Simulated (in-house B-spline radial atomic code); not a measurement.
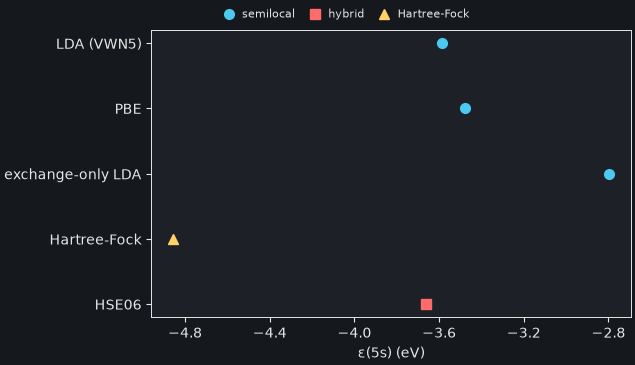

System: the neutral strontium atom, configuration [Kr] 5s2. All runs are non-relativistic, spin-polarised and spherical, computed with an in-house B-spline radial code. Hartree-Fock is the average over the configuration. The plot shows the eigenvalue (eV) of the 5s orbital by 5 methods.

> Rank the methods.

The deepest is Hartree-Fock (−4.86) and the shallowest exchange-only LDA (−2.80), a spread of 2.06 eV. In order (eV): Hartree-Fock (−4.86), HSE06 (−3.66), LDA (VWN5) (−3.59), PBE (−3.48), exchange-only LDA (−2.80). On the whole, exact exchange removes self-interaction and deepens occupied levels.

Cost: 5 timed runs behind this took 0.09 to 0.47 s of wall time each (median 0.15 s), on one thread (processor not recorded).
